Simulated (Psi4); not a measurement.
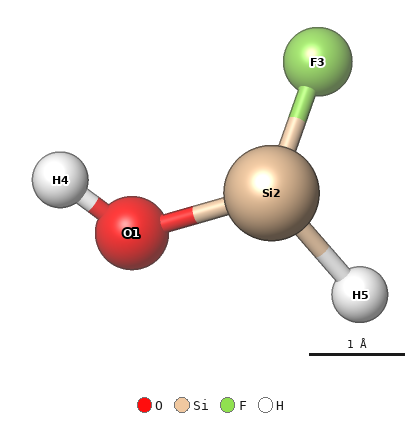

Figure 1. The input geometry (ball-and-stick view, seen at a tilt; atoms are numbered from 1 in the order of the input).

## Energy and gradient calculation of SiH₂OF

The run: energy and gradient calculation of SiH₂OF, multiplicity 2, SMILES O[SiH]F. Method and program: HF/def2-SVP, UHF (Psi4 1.11).

The geometry comes from this level: PBE0-D4/def2-TZVP.

## Input file (input.inp)
```
memory 1600 MB

molecule system {
  0 2
  O     -0.615200    -0.884600    -0.276300
  Si     0.283900     0.245700     0.493100
  F      0.207000     1.646500    -0.283100
  H     -1.564500    -0.765100    -0.338000
  H      1.688800    -0.242600     0.404400
  units angstrom
  symmetry c1
  no_reorient
  no_com
}

set {
  basis def2-SVP
  reference uhf
  puream true
  e_convergence 1e-09
  d_convergence 1e-08
  scf_type pk
  maxiter 200
}

result, w = gradient("hf", return_wfn=True)
oeprop(w, "LOWDIN_CHARGES", "WIBERG_LOWDIN_INDICES", "DIPOLE")
```

Command:
```bash
psi4 -n 1 input.inp input.out
```

## What the program printed
```
Psi4 1.11 release

gradient() will perform analytic gradient computation.

   => Loading Basis Set <=

    Name: DEF2-SVP
    Role: ORBITAL
    Keyword: BASIS

         ---------------------------------------------------------
                                   SCF
                              UHF Reference
                        1 Threads,   1525 MiB Core
         ---------------------------------------------------------

  ==> Geometry <==

    Molecular point group: c1
    Full point group: C1

    Geometry (in Angstrom), charge = 0, multiplicity = 2:

       Center              X                  Y                   Z               Mass
    ------------   -----------------  -----------------  -----------------  -----------------
         O           -0.615200000000    -0.884600000000    -0.276300000000    15.994914619570
         SI           0.283900000000     0.245700000000     0.493100000000    27.976926534650
         F            0.207000000000     1.646500000000    -0.283100000000    18.998403162730
         H           -1.564500000000    -0.765100000000    -0.338000000000     1.007825032230
         H            1.688800000000    -0.242600000000     0.404400000000     1.007825032230

  Running in c1 symmetry.

  Rotational constants: A =      0.90180  B =      0.22648  C =      0.19119 [cm^-1]
  Rotational constants: A =  27035.34178  B =   6789.70172  C =   5731.84519 [MHz]
  Nuclear repulsion =  110.136766909271230

  Charge       = 0
  Multiplicity = 2
  Electrons    = 33
  Nalpha       = 17
  Nbeta        = 16

  ==> Algorithm <==

  SCF Algorithm Type is PK.
  DIIS enabled.
  MOM disabled.
  Fractional occupation disabled.
  Guess Type is SAD.
  Energy threshold   = 1.00e-09
  Density threshold  = 1.00e-08
  Integral threshold = 1.00e-12

  ==> Primary Basis <==

  Basis Set: DEF2-SVP
    Blend: DEF2-SVP
    Number of shells: 26
    Number of basis functions: 56
    Number of Cartesian functions: 59
    Spherical Harmonics?: true
    Max angular momentum: 2

  ==> Integral Setup <==

  Using in-core PK algorithm.
   Calculation information:
      Number of atoms:                   5
      Number of AO shells:              26
      Number of primitives:             52
      Number of atomic orbitals:        59
      Number of basis functions:        56

      Integral cutoff                 1.00e-12
      Number of threads:                 1

  Performing in-core PK
  Using 2548812 doubles for integral storage.
  We computed 59379 shell quartets total.
  Whereas there are 61776 unique shell quartets.

  ==> DiskJK: Disk-Based J/K Matrices <==

    J tasked:                  Yes
    K tasked:                  Yes
    wK tasked:                  No
    Memory [MiB]:             1144
    Schwarz Cutoff:          1E-12

  Minimum eigenvalue in the overlap matrix is 2.9032739897E-02.
  Reciprocal condition number of the overlap matrix is 7.3802876563E-03.
    Using symmetric orthogonalization.

  ==> Pre-Iterations <==

  SCF Guess: Superposition of Atomic Densities via on-the-fly atomic UHF (no occupation information).

   -------------------------
    Irrep   Nso     Nmo
   -------------------------
     A         56      56
   -------------------------
    Total      56      56
   -------------------------

  ==> Iterations <==

                        Total Energy        Delta E     RMS |[F,P]|

   @UHF iter SAD:  -463.35037483443386   -4.63350e+02   0.00000e+00
   @UHF iter   1:  -464.12455317151034   -7.74178e-01   8.50739e-03 DIIS/ADIIS
   @UHF iter   2:  -464.18990591434965   -6.53527e-02   5.26133e-03 DIIS/ADIIS
   @UHF iter   3:  -464.22024808443553   -3.03422e-02   6.02870e-04 DIIS/ADIIS
   @UHF iter   4:  -464.22123273084554   -9.84646e-04   1.38061e-04 DIIS/ADIIS
   @UHF iter   5:  -464.22129476173234   -6.20309e-05   5.90897e-05 DIIS
   @UHF iter   6:  -464.22130559685877   -1.08351e-05   2.28371e-05 DIIS
   @UHF iter   7:  -464.22130791606253   -2.31920e-06   6.60323e-06 DIIS
   @UHF iter   8:  -464.22130817653158   -2.60469e-07   1.62880e-06 DIIS
   @UHF iter   9:  -464.22130819229460   -1.57630e-08   4.76512e-07 DIIS
   @UHF iter  10:  -464.22130819361155   -1.31695e-09   1.94364e-07 DIIS
   @UHF iter  11:  -464.22130819384478   -2.33229e-10   7.07259e-08 DIIS
   @UHF iter  12:  -464.22130819387542   -3.06386e-11   2.44418e-08 DIIS
   @UHF iter  13:  -464.22130819387939   -3.97904e-12   7.60655e-09 DIIS
  Energy and wave function converged.

  ==> Post-Iterations <==

   @Spin Contamination Metric:   3.496885443E-03
   @S^2 Expected:                7.500000000E-01
   @S^2 Observed:                7.534968854E-01
   @S   Expected:                5.000000000E-01
   @S   Observed:                5.000000000E-01

    Orbital Energies [Eh]
    ---------------------

    Alpha Occupied:

       1A    -68.829105     2A    -26.276166     3A    -20.572592
       4A     -6.193422     5A     -4.308023     6A     -4.301821
       7A     -4.299849     8A     -1.561736     9A     -1.346691
      10A     -0.789217    11A     -0.718756    12A     -0.671161
      13A     -0.667345    14A     -0.598691    15A     -0.555146
      16A     -0.541661    17A     -0.351868

    Alpha Virtual:

      18A      0.154610    19A      0.174888    20A      0.218125
      21A      0.277276    22A      0.314709    23A      0.485389
      24A      0.599505    25A      0.611185    26A      0.623792
      27A      0.669798    28A      0.699333    29A      0.802206
      30A      0.903617    31A      1.060534    32A      1.083812
      33A      1.258700    34A      1.308814    35A      1.408628
      36A      1.446176    37A      1.563659    38A      1.573917
      39A      1.597619    40A      1.710735    41A      1.812160
      42A      1.825701    43A      1.975882    44A      2.034825
      45A      2.379942    46A      2.552704    47A      3.035687
      48A      3.204272    49A      3.310774    50A      3.441647
      51A      3.460447    52A      3.532584    53A      3.550969
      54A      3.579692    55A      3.948606    56A      4.068263

    Beta Occupied:

       1A    -68.823321     2A    -26.272574     3A    -20.568147
       4A     -6.184069     5A     -4.298299     6A     -4.296743
       7A     -4.288586     8A     -1.551961     9A     -1.334347
      10A     -0.772663    11A     -0.707930    12A     -0.665244
      13A     -0.649327    14A     -0.564739    15A     -0.536763
      16A     -0.518994

    Beta Virtual:

      17A      0.056660    18A      0.171554    19A      0.205481
      20A      0.249895    21A      0.285328    22A      0.344400
      23A      0.536864    24A      0.615174    25A      0.621989
      26A      0.654521    27A      0.704225    28A      0.735934
      29A      0.858186    30A      0.909497    31A      1.068479
      32A      1.101390    33A      1.267086    34A      1.321492
      35A      1.413396    36A      1.451529    37A      1.567585
      38A      1.581695    39A      1.605181    40A      1.712751
      41A      1.825998    42A      1.835931    43A      1.981032
      44A      2.040264    45A      2.391793    46A      2.555477
      47A      3.045286    48A      3.212728    49A      3.314802
      50A      3.445971    51A      3.464434    52A      3.539506
      53A      3.557167    54A      3.584085    55A      3.954229
      56A      4.071357

    Final Occupation by Irrep:
              A
    DOCC [    16 ]
    SOCC [     1 ]
    NA   [    17 ]
    NB   [    16 ]

  @UHF Final Energy:  -464.22130819387939

   => Energetics <=

    Nuclear Repulsion Energy =            110.1367669092712305
    One-Electron Energy =                -864.0991922241992143
    Two-Electron Energy =                 289.7411171210485463
    Total Energy =                       -464.2213081938793948

  UHF NO Occupations:
  HONO-2 :   15  A 1.9996566
  HONO-1 :   16  A 1.9987971
  HONO-0 :   17  A 1.0000000
  LUNO+0 :   18  A 0.0012029
  LUNO+1 :   19  A 0.0003434
  LUNO+2 :   20  A 0.0001331
  LUNO+3 :   21  A 0.0000287

Computation Completed

Properties will be evaluated at   0.000000,   0.000000,   0.000000 [a0]

Properties computed using the SCF density matrix

 Multipole Moments:

 ------------------------------------------------------------------------------------
     Multipole            Electronic (a.u.)      Nuclear  (a.u.)        Total (a.u.)
 ------------------------------------------------------------------------------------

 L = 1.  Multiply by 2.5417464519 to convert [e a0] to [Debye]
 Dipole X            :         -2.5039148            1.9658821           -0.5380327
 Dipole Y            :        -19.4296597           19.2256957           -0.2039641
 Dipole Z            :         -3.7080666            4.1791293            0.4710628
 Magnitude           :                                                    0.7436267

 ------------------------------------------------------------------------------------

	total time  =          1 seconds =       0.02 minutes

         ------------------------------------------------------------
                                   SCF GRAD
         ------------------------------------------------------------

  ==> Geometry <==

    Molecular point group: c1
    Full point group: C1

    Geometry (in Angstrom), charge = 0, multiplicity = 2:

       Center              X                  Y                   Z               Mass
    ------------   -----------------  -----------------  -----------------  -----------------
         O           -0.615200000000    -0.884600000000    -0.276300000000    15.994914619570
         SI           0.283900000000     0.245700000000     0.493100000000    27.976926534650
         F            0.207000000000     1.646500000000    -0.283100000000    18.998403162730
         H           -1.564500000000    -0.765100000000    -0.338000000000     1.007825032230
         H            1.688800000000    -0.242600000000     0.404400000000     1.007825032230

  Nuclear repulsion =  110.136766909271230

  ==> Basis Set <==

  Basis Set: DEF2-SVP
    Blend: DEF2-SVP
    Number of shells: 26
    Number of basis functions: 56
    Number of Cartesian functions: 59
    Spherical Harmonics?: true
    Max angular momentum: 2

  ==> DirectJKGrad: Integral-Direct SCF Gradients <==

    Gradient:                    1
    J tasked:                  Yes
    K tasked:                  Yes
    wK tasked:                  No
    Integrals threads:           1
    Schwarz Cutoff:          1E-12

  -Total Gradient:
     Atom            X                  Y                   Z
    ------   -----------------  -----------------  -----------------
       1        0.020239242418    -0.003422342113     0.001041830313
       2       -0.011598844640     0.009094877743    -0.001868457032
       3        0.002026217410    -0.006416440594     0.003445634400
       4       -0.015029562486     0.003563209278     0.000049057327
       5        0.004362947298    -0.002819304313    -0.002668065007

	total time  =          1 seconds =       0.02 minutes

Properties will be evaluated at   0.000000,   0.000000,   0.000000 [a0]
OEProp: No title given, name of density matrix used for the following properties is 'SCF alpha density'

 Multipole Moments:

 ------------------------------------------------------------------------------------
     Multipole            Electronic (a.u.)      Nuclear  (a.u.)        Total (a.u.)
 ------------------------------------------------------------------------------------

 L = 1.  Multiply by 2.5417464519 to convert [e a0] to [Debye]
 Dipole X            :         -2.5039148            1.9658821           -0.5380327
 Dipole Y            :        -19.4296597           19.2256957           -0.2039641
 Dipole Z            :         -3.7080666            4.1791293            0.4710628
 Magnitude           :                                                    0.7436267

 ------------------------------------------------------------------------------------
  Lowdin Charges: (a.u.)
   Center  Symbol    Alpha    Beta     Spin     Total
       1     O     4.16217  4.10222  0.05995 -0.26439
       2    SI     7.12667  6.29607  0.83060  0.57726
       3     F     4.65869  4.62121  0.03748 -0.27990
       4     H     0.45425  0.45325  0.00100  0.09250
       5     H     0.59822  0.52725  0.07097 -0.12547

  Total alpha = 17.00000, Total beta = 16.00000, Total charge =  0.00000

  Wiberg Bond Indices using Orthogonal Lowdin Orbitals:

  Total Bond Index:
  Irrep: 1 Size: 5 x 5

                 1                   2                   3                   4                   5

    1     0.00000000000000     1.31505236337766     0.02418417812218     1.13142157161813     0.01591180051592
    2     1.31505236337766     0.00000000000000     1.22565142255666     0.07032601783043     0.97765457804752
    3     0.02418417812218     1.22565142255666     0.00000000000000     0.00287026271500     0.01679177132170
    4     1.13142157161813     0.07032601783043     0.00287026271500     0.00000000000000     0.00666222708348
    5     0.01591180051592     0.97765457804752     0.01679177132170     0.00666222708348     0.00000000000000

  Alpha Contribution:
  Irrep: 1 Size: 5 x 5

                 1                   2                   3                   4                   5

    1     0.00000000000000     0.63110072048202     0.01123831631938     0.56761414628508     0.00768785781855
    2     0.63110072048202     0.00000000000000     0.59536475241938     0.03721451550470     0.49038168455797
    3     0.01123831631938     0.59536475241938     0.00000000000000     0.00135397125897     0.00862499686618
    4     0.56761414628508     0.03721451550470     0.00135397125897     0.00000000000000     0.00301465366092
    5     0.00768785781855     0.49038168455797     0.00862499686618     0.00301465366092     0.00000000000000

  Beta Contribution:
  Irrep: 1 Size: 5 x 5

                 1                   2                   3                   4                   5

    1     0.00000000000000     0.68395164289565     0.01294586180280     0.56380742533306     0.00822394269737
    2     0.68395164289565     0.00000000000000     0.63028667013728     0.03311150232573     0.48727289348954
    3     0.01294586180280     0.63028667013728     0.00000000000000     0.00151629145603     0.00816677445552
    4     0.56380742533306     0.03311150232573     0.00151629145603     0.00000000000000     0.00364757342255
    5     0.00822394269737     0.48727289348954     0.00816677445552     0.00364757342255     0.00000000000000

  Atomic Valences:

 #  #
 Irrep: 1
      1:    2.486569913633899
      2:    3.588684381812267
      3:    1.269497634715539
      4:    1.211280079247044
      5:    1.017020376968614

    Psi4 run time: 0:00:02.21
```

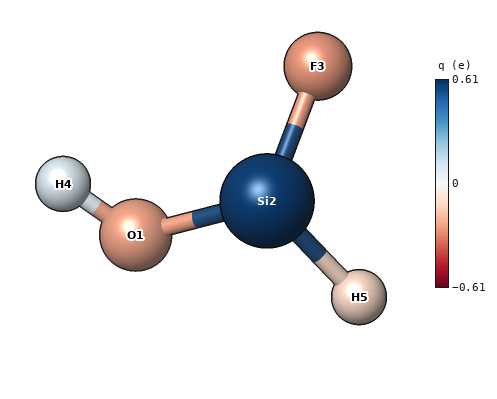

Figure 2. Löwdin charges, as the colour of each atom (ball-and-stick view, seen on its broad side; atoms are numbered from 1 in the order of the input). By element: O −0.26, Si +0.58, F −0.28 and H −0.13 to +0.09 e.

## Key numbers

```tsv
quantity	value
outcome	converged
total energy	−464.221308 hartree
basis functions	56
largest force	1.057 eV/Å
⟨S²⟩	0.753
dipole moment	1.89 D
hardware	1 thread of Intel Xeon @ 2.50GHz (Skylake/Cascade Lake), 64 GiB of memory available, shared host
wall time	4.5 s
peak memory	0.2 GiB
```
